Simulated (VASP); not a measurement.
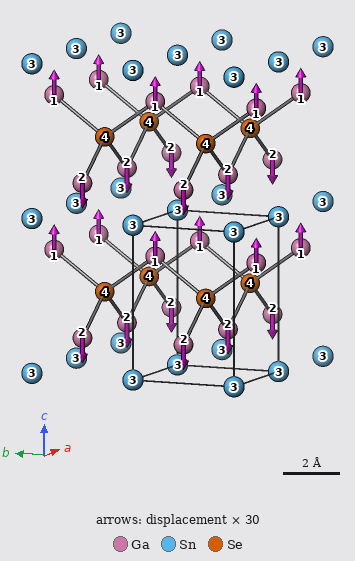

This is a relaxation of solid Ga$_{2}$SnSe (a generated structure, set up in P-4m2). The starting structure is drawn; purple arrows show the displacements (the part carried along by the change of the cell is left out), 30 times their true length.

A ball-and-stick model of the cell of the calculation, repeated 2 × 2 × 2 with one cell outlined, seen from a free direction.

The run lets cell and atoms move.

All numbers below come from VASP 6.6.1, Kohn-Sham DFT of a periodic cell, PBE, VASP PAW PBE potentials, recommended.

Input
```
SYSTEM = Ga2SnSe
ALGO     = Fast           ! electronic algorithm
EDIFF    = 1E-4           ! SCF threshold, eV
EDIFFG   = -0.08          ! ionic threshold
ENCUT    = 520            ! plane-wave cutoff, eV
GGA      = PE             ! functional
IBRION   = 2              ! ionic algorithm
ISIF     = 3              ! what is computed and relaxed
ISMEAR   = 0              ! smearing method
LASPH    = .True.         ! aspherical terms in the spheres
LCHARG   = .False.        ! write CHGCAR
LREAL    = .False.        ! projectors in reciprocal space
LWAVE    = .False.        ! write WAVECAR
NELM     = 60             ! most SCF steps
NSW      = 24             ! ionic steps
PREC     = Normal         ! precision mode
SIGMA    = 0.15           ! smearing width, eV
```

Launched with:
```bash
cat potpaw_PBE.64/Ga_d/POTCAR potpaw_PBE.64/Sn_d/POTCAR potpaw_PBE.64/Se/POTCAR > POTCAR
mpirun -np 1 vasp_std > vasp.out
```

### Which element moves most?

Gallium: up to 0.031 Å, against 0.000 Å for selenium.

### What did the optimiser do to the structure, and how much energy did it gain?

The largest moves relative to the cell, 0.031 Å, are those of Ga1 and Ga2. Ga2 goes along −c. Se and Sn stay in place. The drawn cell changes as follows: a = b 3.970 → 4.445 Å (+12.0 %), c 5.630 → 5.792 Å (+2.9 %); the volume changes by +29.0 %. Some distances before and after: Ga1–Se4 2.433 → 2.670 Å, Ga1–Sn3 2.433 → 2.636 Å. Among the angles between lasting bonds that change: Ga1–Se4–Ga1 109.3° → 112.7°, Se4–Ga2–Se4 109.3° → 112.7°. The space group stays P-4m2 (No. 115). After 7 geometry steps the energy has fallen by 297 meV per atom. Largest force component: 0.43 eV/Å at the start, 0.058 eV/Å at the end. The pressure goes from 18.25 to −0.27 GPa. The volume changes by over a tenth within one run on a fixed set of plane waves, so the end point should be relaxed again from the new cell.

Limits of the set-up: without a dispersion correction the spacing of layers or molecules that only dispersion holds together is unreliable.

Cost: the PBE cell relaxation behind this (4 atoms in its input) needed 60 s of wall time on one MPI rank of Intel Xeon Platinum 8488C (Sapphire Rapids). The host was shared, so the time is rough.
